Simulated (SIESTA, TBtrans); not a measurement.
# 13 atomic layers of GaAs(001), As-terminated, between Fe(100) leads (relaxed at zero bias, lead layers held): electron transport, part 4 of 4

A study of how the conductance of 13 atomic layers of GaAs(001), As-terminated, between Fe(100) leads (relaxed at zero bias, lead layers held) changes with the level of theory. The current runs along the third cell vector; the first and last atoms are layers of the leads.

SIESTA 5.4.2 and TBtrans 5.4.2; PBE, numerical atomic orbitals (DZP), PseudoDojo norm-conserving files converted to PSML; other levels are named step by step (the session's first sound run).

So far, conductance (G₀): step 5 (T(E) at 0 V, case PBE, DZP, periodic) 0.0370.

## Step 7: Transmission at zero bias, case basis SZP

This step: PBE, numerical atomic orbitals (SZP), PseudoDojo norm-conserving files converted to PSML; Hamiltonian of the periodic cell between leads' self-energies (TBtrans 5.4.2).

Input file TBT.fdf:

```
TS.Voltage 0 eV
TBT.HS DEV.TSHS
%block TBT.k
  8 0 0 0.0
  0 8 0 0.0
  0 0 1 0.0
%endblock TBT.k
%block TBT.Contour.line
  from -1.02 eV to 1.02 eV
  delta 0.04 eV
  method mid-rule
%endblock TBT.Contour.line
TBT.T.Bulk true
TBT.DOS.Gf true
TBT.T.Eig 3
TBT.Elecs.Eta 0.0001 eV
%include DEV.fdf
```

Command:

```sh
$ OMP_NUM_THREADS=1 mpirun -n 8 tbtrans TBT.fdf > szp.tbt0.out
```

The log of the run:

```text
[set-up: chosen lines alone; mixer, timer, moment and ruler lines and repeats of a warning are left out throughout]
                           *  WELCOME TO TBtrans  *
reinit: Reading from file TBT.fdf
reinit: System Label: DEV
tbt: Number of transport k-points = 34
tbt: Electronic temperature (reference)             =  300.0000 K
tbt: No applied bias
tbt:           >> Electrodes <<
tbt: >> Left
tbt:   Chemical shift                               =    0.000000 eV
tbt:   Electronic temperature                       =  300.000000 K
[...]
Right principal cell is perfect!
Region (23): [A]-device
  [ 13 -- 35 ]
  [ 1 -- 12 ]
  [ 13 -- 18 ]
  [ 36 -- 47 ]
  [ 28 -- 35 ]
Region (4): [TRI] device region
tbt: [memory] sum of electrode and sparse: 15.528 MB
tbt: Estimated file size of DEV.TBT_UP.nc: 4.176 MB
[...]
Currents (ensure entire Fermi function window):
Left -> Right, V [V] / I [A]:  0.00000     V /  0.00000     A
Left -> Right, V [V] / P [W]:  0.00000     V /  0.00000     W
[...]
tbt: Estimated file size of DEV.TBT_DN.nc: 4.176 MB
[...]
Currents (ensure entire Fermi function window):
Left -> Right, V [V] / I [A]:  0.00000     V /  0.00000     A
Left -> Right, V [V] / P [W]:  0.00000     V /  0.00000     W
```

The job ended after 2.6 min (8 MPI ranks of Arm Neoverse V2, shared host; peak memory 0.56 GiB).

Numbers from this step:

```yaml
transmission_of_spin_up: 0.03252
transmission_of_spin_down: 0.01759
open_channels_spin_up: 4.306
open_channels_spin_down: 1.467
conductance: 0.03403 G₀
conductance_per_area: 1.65e13 S/m²
```

Each spin. Table of transmission by energy, zero at the Fermi level:

| energy (eV) | up | down |
| --- | --- | --- |
| -1.000 | 0.0495 | 0.0478 |
| -0.880 | 0.0261 | 0.00318 |
| -0.760 | 0.0293 | 9.8e-4 |
| -0.640 | 0.0282 | 8.7e-4 |
| -0.520 | 0.0259 | 0.00387 |
| -0.400 | 0.0310 | 0.00281 |
| -0.280 | 0.0243 | 0.00375 |
| -0.160 | 0.0243 | 0.0135 |
| -0.040 | 0.0270 | 0.0474 |
| 0.000 | 0.0325 | 0.0176 |
| 0.040 | 0.0494 | 0.0344 |
| 0.160 | 0.0430 | 0.0815 |
| 0.280 | 0.0672 | 0.0120 |
| 0.400 | 0.0742 | 0.00963 |
| 0.520 | 0.101 | 0.0151 |
| 0.640 | 0.127 | 0.0612 |
| 0.760 | 0.163 | 0.0217 |
| 0.880 | 0.198 | 0.0898 |
| 1.000 | 0.234 | 0.0836 |

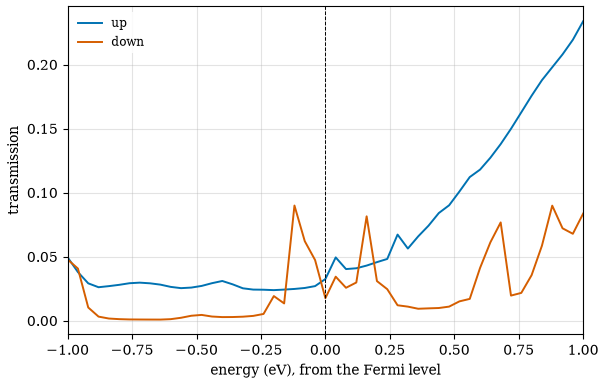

Transmission against energy.

The conductance is 0.0340 G0, 8.1 % under that of the case PBE, DZP, periodic. That is a thermal mean; T at the Fermi level itself gives 0.0251 G0, and T(E) is not smooth near it. The largest eigenchannels at the Fermi level pass 0.030, 0.018 and 0.0023 (means over the transverse mesh). Per area that is a resistance of 0.0607 Ω µm².

## Step 8: The ladder of levels

This step: transmission of one junction over levels of basis, functional and code, with cost (SIESTA post-processed).

The levels are set side by side. They share one geometry, unless a row names other leads, so they differ by the settings that each row names.

Times from shared hosts. All levels:

| level | program | T at E_F, sum over listed spins | conductance (G0) | r.m.s. of T(E) from the first row | core-minutes, all zero-bias steps |
| --- | --- | --- | --- | --- | --- |
| PBE, DZP, periodic | TBtrans | 0.05958 | 0.03703 | 0 | 316.6 |
| basis SZP | TBtrans | 0.05011 | 0.03403 | 0.01845 | 155.5 |

1e-10 stands for smaller values and for energies where a level's lead has no channel. The transmission by energy, zero at the Fermi level:

| energy (eV) | PBE, DZP, periodic | basis SZP |
| --- | --- | --- |
| -1.000 | 0.0882 | 0.0973 |
| -0.960 | 0.101 | 0.0786 |
| -0.840 | 0.0357 | 0.0287 |
| -0.680 | 0.0331 | 0.0301 |
| -0.520 | 0.0326 | 0.0297 |
| -0.400 | 0.0370 | 0.0338 |
| -0.240 | 0.0322 | 0.0294 |
| -0.080 | 0.102 | 0.0876 |
| 0.000 | 0.0596 | 0.0501 |
| 0.080 | 0.0759 | 0.0660 |
| 0.200 | 0.120 | 0.0766 |
| 0.240 | 0.103 | 0.0728 |
| 0.400 | 0.100 | 0.0838 |
| 0.520 | 0.134 | 0.116 |
| 0.680 | 0.235 | 0.215 |
| 0.840 | 0.270 | 0.246 |
| 1.000 | 0.321 | 0.317 |

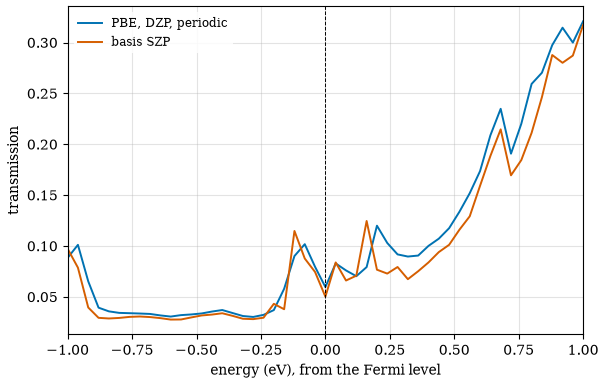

Transmission against energy.

## Step 9: Results

```json
{
 "conductance, PBE, DZP, periodic": "0.0370 G₀",
 "conductance, basis SZP": "0.0340 G₀",
 "largest force component left on a free atom in the relaxation shown, at its settings": "0.0743 eV/Å"
}
```

**Reading.** The conductance is 0.0370 G0 by PBE, DZP, periodic and spans 0.0340 (basis SZP) to 0.0370 G0 (PBE, DZP, periodic) over the 2 levels of the ladder counted here; side tests aren't counted. So the choice hardly matters here. In the case PBE, DZP, periodic the junction passes 1.3 % of what the lead's channels allow. Its spin polarisation (up − down)/(up + down) at the Fermi level is 21 %, and it runs from -36 to 29 % within 0.08 eV. Among rungs that give a conductance the cost spans 156 to 317 core-minutes on shared hosts, where costs within about 30 % count as alike and the number of cycles enters too; among the ladder's rungs the cheapest within 10 % of the conductance by PBE, DZP, periodic is basis SZP, a match at the Fermi level that need not hold over the whole curve. In the case basis SZP T(E), summed over spins, doesn't run one way near the Fermi level; it lies from 0.050 to 0.088 within 0.08 eV. The transverse mesh and the energy step were not refined, so the conductance is not shown to be converged. The barrier is strained to the lead's lattice, with one termination and registry; semilocal functionals give it too small a gap. Of the session's 8 records, 1 is not shown: repeated electrode runs and relaxations, cycles of the same form as earlier ones, some side tests of settings, or summaries that rest on unsound runs.

[Logs are printed without paths, hosts, clocks, repeated set-up lines and the standing remarks that a program may print on its own settings, such as how far it seeks lower states.]

[Hosts, paths, dates, database ids (printed as entryN), source tags and the programs' standing remarks are cut or masked in the printed files.]

[The hand estimate by Mott's formula is printed only where it lies within 25 % of the full integral.]
